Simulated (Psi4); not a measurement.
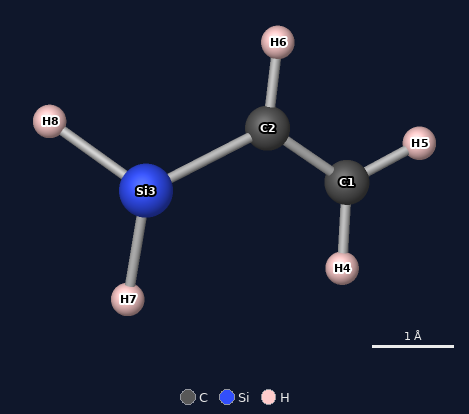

The structure (ball-and-stick view, seen at a tilt; atoms are numbered from 1 in the order of the input). Bond lengths as drawn: C–C 1.34 Å, C–H 1.09 Å, C–Si 1.84 Å and H–Si 1.49 Å.

**Single-point calculation, with input and output: C$_{2}$H$_{5}$Si**

The run: single-point calculation of C$_{2}$H$_{5}$Si, multiplicity 2, SMILES C=C[SiH2]. Method and program: MN15/cc-pVDZ-DK, UKS, sfX2C (Psi4 1.11).

The geometry comes from this level: PBE0-D4/def2-TZVP.

Input file (c2h5si.inp)
```
memory 1.6 GB

molecule system {
  0 2
  C     -0.408600     0.930200    -0.877900
  C     -0.357700     0.348900     0.326600
  Si     0.886400    -0.913500     0.807600
  H      0.266200     0.644900    -1.679900
  H     -1.129000     1.708400    -1.111700
  H     -1.056700     0.689200     1.089200
  H      1.531500    -1.544100    -0.375100
  H      0.360000    -1.921200     1.765400
  units angstrom
  symmetry c1
}

set basis cc-pVDZ-DK
set reference uks
set puream true
set scf_type pk
set dft_radial_points 99
set dft_spherical_points 590
set maxiter 100
set relativistic x2c

energy('mn15')
```

Machine: 1 thread of Intel Xeon @ 2.90GHz (Ice Lake), 12 GiB of memory available, shared host.

Run as:
```bash
psi4 -i c2h5si.inp -o c2h5si.out -n 1
```

Log
```
Psi4 1.11 release

Relativistic analytic gradients are not implemented yet, re-routing to finite differences.

   => Loading Basis Set <=

    Name: CC-PVDZ-DK
    Role: ORBITAL
    Keyword: BASIS

         ---------------------------------------------------------
                                   SCF
                              UKS Reference
                        1 Threads,   1525 MiB Core
         ---------------------------------------------------------

  ==> Geometry <==

    Molecular point group: c1
    Full point group: C1

    Geometry (in Angstrom), charge = 0, multiplicity = 2:

       Center              X                  Y                   Z               Mass
    ------------   -----------------  -----------------  -----------------  -----------------
         C           -0.681767434717     1.116705913629    -1.152630066550    12.000000000000
         C           -0.630867434717     0.535405913629     0.051869933450    12.000000000000
         SI           0.613232565283    -0.726994086371     0.532869933450    27.976926534650
         H           -0.006967434717     0.831405913629    -1.954630066550     1.007825032230
         H           -1.402167434717     1.894905913629    -1.386430066550     1.007825032230
         H           -1.329867434717     0.875705913629     0.814469933450     1.007825032230
         H            1.258332565283    -1.357594086371    -0.649830066550     1.007825032230
         H            0.086832565283    -1.734694086371     1.490669933450     1.007825032230

  Running in c1 symmetry.

  Rotational constants: A =      1.35512  B =      0.18587  C =      0.16565 [cm^-1]
  Rotational constants: A =  40625.36220  B =   5572.33676  C =   4965.98305 [MHz]
  Nuclear repulsion =   90.643212233150905

  Charge       = 0
  Multiplicity = 2
  Electrons    = 31
  Nalpha       = 16
  Nbeta        = 15

  ==> Algorithm <==

  SCF Algorithm Type is PK.
  DIIS enabled.
  MOM disabled.
  Fractional occupation disabled.
  Guess Type is SAD.
  Energy threshold   = 1.00e-06
  Density threshold  = 1.00e-06
  Integral threshold = 1.00e-12

  ==> Primary Basis <==

  Basis Set: CC-PVDZ-DK
    Blend: CC-PVDZ-DK
    Number of shells: 35
    Number of basis functions: 71
    Number of Cartesian functions: 74
    Spherical Harmonics?: true
    Max angular momentum: 2

  ==> DFT Potential <==

   => LibXC <=

    Version 7.1.2

   => Composite Functional: MN15 <=

   MN15 Hybrid Meta-GGA Exchange-Correlation Functional

    Deriv               =              1
    GGA                 =           TRUE
    Meta                =           TRUE

    Exchange Hybrid     =           TRUE
    MP2 Hybrid          =          FALSE

   => Exchange Functionals <=

    1.0000   XC_HYB_MGGA_X_MN15

   => Exact (HF) Exchange <=

    0.4400               HF

   => Correlation Functionals <=

    1.0000   XC_MGGA_C_MN15

   => LibXC Density Thresholds  <==

    XC_MGGA_C_MN15:  1.00E-15
    XC_HYB_MGGA_X_MN15:  1.00E-15

   => Molecular Quadrature <=

    Radial Scheme          =       TREUTLER
    Pruning Scheme         =           NONE
    Nuclear Scheme         =       TREUTLER

    Blocking Scheme        =         OCTREE
    BS radius alpha        =              1
    Pruning alpha          =              1
    Radial Points          =             99
    Spherical Points       =            590
    Total Points           =         444006
    Total Blocks           =           3181
    Max Points             =            256
    Max Functions          =             71
    Weights Tolerance      =       1.00E-15

   => Loading Basis Set <=

    Name: (CC-PVDZ-DK AUX)
    Role: DECON
    Keyword: BASIS_RELATIVISTIC

  ==> Integral Setup <==

  Using in-core PK algorithm.
   Calculation information:
      Number of atoms:                   8
      Number of AO shells:              35
      Number of primitives:            119
      Number of atomic orbitals:        74
      Number of basis functions:        71

      Integral cutoff                 1.00e-12
      Number of threads:                 1

  Performing in-core PK
  Using 6535692 doubles for integral storage.
  We computed 196879 shell quartets total.
  Whereas there are 198765 unique shell quartets.

  ==> DiskJK: Disk-Based J/K Matrices <==

    J tasked:                  Yes
    K tasked:                  Yes
    wK tasked:                  No
    Memory [MiB]:              193
    Schwarz Cutoff:          1E-12

  Cached 33.4% of DFT collocation blocks in 0.694 [GiB].

 OEINTS: Using relativistic (X2C) overlap, kinetic, and potential integrals.
         ------------------------------------------------------------
         Spin-Free X2C Integrals at the One-Electron Level (SFX2C-1e)
         ------------------------------------------------------------

  ==> X2C Options <==

    Computational Basis: CC-PVDZ-DK
    X2C Basis: (CC-PVDZ-DK AUX)
    The X2C Hamiltonian will be computed in the X2C Basis

    Comparing only 71 out of 128 elements of H_Dirac

    The 1-norm of |H_X2C - H_Dirac| is: 58.784242083772

    WARNING: The X2C and Dirac Hamiltonians have substatially different eigenvalues!
             This is probably caused by the recontraction of the basis set.

  Minimum eigenvalue in the overlap matrix is 3.7062189431E-03.
  Reciprocal condition number of the overlap matrix is 7.5785255628E-04.
    Using symmetric orthogonalization.

  ==> Pre-Iterations <==

  SCF Guess: Superposition of Atomic Densities via on-the-fly atomic UHF (no occupation information).

   -------------------------
    Irrep   Nso     Nmo
   -------------------------
     A         71      71
   -------------------------
    Total      71      71
   -------------------------

  ==> Iterations <==

                        Total Energy        Delta E     RMS |[F,P]|

   @UKS iter SAD:  -368.54029279180867   -3.68540e+02   0.00000e+00
   @UKS iter   1:  -368.83830156992849   -2.98009e-01   9.46439e-03 ADIIS/DIIS
   @UKS iter   2:  -368.47039991409110    3.67902e-01   1.35396e-02 ADIIS/DIIS
   @UKS iter   3:  -369.12768136788617   -6.57281e-01   1.06616e-03 ADIIS/DIIS
   @UKS iter   4:  -369.13521438392149   -7.53302e-03   6.01826e-04 ADIIS/DIIS
   @UKS iter   5:  -369.13699112762725   -1.77674e-03   3.31039e-04 ADIIS/DIIS
   @UKS iter   6:  -369.13748632824019   -4.95201e-04   1.09770e-04 ADIIS/DIIS
   @UKS iter   7:  -369.13762831242252   -1.41984e-04   3.26418e-05 DIIS
   @UKS iter   8:  -369.13764142969984   -1.31173e-05   1.33154e-05 DIIS
   @UKS iter   9:  -369.13764422593204   -2.79623e-06   6.25366e-06 DIIS
   @UKS iter  10:  -369.13764522029555   -9.94364e-07   3.13437e-06 DIIS
   @UKS iter  11:  -369.13764546294999   -2.42654e-07   9.89050e-07 DIIS
  Energy and wave function converged.

  ==> Post-Iterations <==

   Electrons on quadrature grid:
      Nalpha   =   16.0000006453 ; deviation = 6.453e-07
      Nbeta    =   15.0000002030 ; deviation = 2.030e-07
      Ntotal   =   31.0000008483 ; deviation = 8.483e-07

   @Spin Contamination Metric:   1.213852913E-02
   @S^2 Expected:                7.500000000E-01
   @S^2 Observed:                7.621385291E-01
   @S   Expected:                5.000000000E-01
   @S   Observed:                5.000000000E-01

    Orbital Energies [Eh]
    ---------------------

    Alpha Occupied:

       1A    -65.518820     2A    -10.073340     3A    -10.061445
       4A     -5.188065     5A     -3.689232     6A     -3.684718
       7A     -3.684049     8A     -0.812822     9A     -0.631402
      10A     -0.552865    11A     -0.494716    12A     -0.444370
      13A     -0.380384    14A     -0.361465    15A     -0.335379
      16A     -0.216035

    Alpha Virtual:

      17A      0.021409    18A      0.073636    19A      0.085117
      20A      0.108544    21A      0.135745    22A      0.153411
      23A      0.219482    24A      0.260525    25A      0.286713
      26A      0.304912    27A      0.330144    28A      0.363440
      29A      0.370381    30A      0.403588    31A      0.455869
      32A      0.485731    33A      0.492557    34A      0.532055
      35A      0.560885    36A      0.608532    37A      0.629503
      38A      0.667559    39A      0.680823    40A      0.758407
      41A      0.774952    42A      0.832065    43A      0.855669
      44A      0.871933    45A      0.972824    46A      1.044711
      47A      1.052346    48A      1.127865    49A      1.239068
      50A      1.335287    51A      1.367392    52A      1.444157
      53A      1.485456    54A      1.509210    55A      1.531580
      56A      1.587671    57A      1.630450    58A      1.668220
      59A      1.683544    60A      1.708610    61A      1.860039
      62A      1.875695    63A      1.908228    64A      1.963432
      65A      2.016824    66A      2.036020    67A      2.164738
      68A      2.297649    69A      2.407680    70A      2.619121
      71A      2.774935

    Beta Occupied:

       1A    -65.516140     2A    -10.071890     3A    -10.062159
       4A     -5.185889     5A     -3.683328     6A     -3.683303
       7A     -3.682561     8A     -0.808502     9A     -0.624247
      10A     -0.541022    11A     -0.488947    12A     -0.440126
      13A     -0.374081    14A     -0.356151    15A     -0.323661

    Beta Virtual:

      16A     -0.062166    17A      0.041887    18A      0.085225
      19A      0.104290    20A      0.121820    21A      0.140191
      22A      0.158474    23A      0.221121    24A      0.291511
      25A      0.299766    26A      0.351943    27A      0.376961
      28A      0.383413    29A      0.395339    30A      0.434281
      31A      0.470883    32A      0.519877    33A      0.524068
      34A      0.553078    35A      0.565204    36A      0.619845
      37A      0.642283    38A      0.673093    39A      0.687494
      40A      0.757345    41A      0.780354    42A      0.841026
      43A      0.865653    44A      0.880944    45A      0.978781
      46A      1.045986    47A      1.053594    48A      1.130895
      49A      1.245157    50A      1.333427    51A      1.370182
      52A      1.445596    53A      1.487012    54A      1.504654
      55A      1.529427    56A      1.587334    57A      1.628129
      58A      1.664022    59A      1.687151    60A      1.708901
      61A      1.854255    62A      1.875324    63A      1.911930
      64A      1.962452    65A      2.010832    66A      2.033647
      67A      2.157797    68A      2.288776    69A      2.403638
      70A      2.605478    71A      2.763704

    Final Occupation by Irrep:
              A
    DOCC [    15 ]
    SOCC [     1 ]
    NA   [    16 ]
    NB   [    15 ]

  @UKS Final Energy:  -369.13764546294999

   => Energetics <=

    Nuclear Repulsion Energy =             90.6432122331509049
    One-Electron Energy =                -686.8084572786200397
    Two-Electron Energy =                 246.2393644934912231
    DFT Exchange-Correlation Energy =     -19.2117649109720148
    Empirical Dispersion Energy =           0.0000000000000000
    VV10 Nonlocal Energy =                  0.0000000000000000
    Total Energy =                       -369.1376454629499904

  UHF NO Occupations:
  HONO-2 :   14  A 1.9991668
  HONO-1 :   15  A 1.9959331
  HONO-0 :   16  A 1.0000000
  LUNO+0 :   17  A 0.0040669
  LUNO+1 :   18  A 0.0008332
  LUNO+2 :   19  A 0.0006164
  LUNO+3 :   20  A 0.0004572

Computation Completed

Properties will be evaluated at   0.000000,   0.000000,   0.000000 [a0]

Properties computed using the SCF density matrix

 Multipole Moments:

 ------------------------------------------------------------------------------------
     Multipole            Electronic (a.u.)      Nuclear  (a.u.)        Total (a.u.)
 ------------------------------------------------------------------------------------

 L = 1.  Multiply by 2.5417464519 to convert [e a0] to [Debye]
 Dipole X            :          1.1871404           -1.2933106           -0.1061702
 Dipole Y            :         -0.2318160            0.4620065            0.2301905
 Dipole Z            :          1.5127010           -1.5687222           -0.0560213
 Magnitude           :                                                    0.2596116

 ------------------------------------------------------------------------------------

	total time  =         65 seconds =       1.08 minutes

    Psi4 run time: 0:01:04.35
```

Results in brief

- outcome: converged
- total energy: −369.137645 hartree
- basis functions: 71
- ⟨S²⟩: 0.762
- dipole moment: 0.66 D
- wall time: 66 s
- peak memory: 1.1 GiB
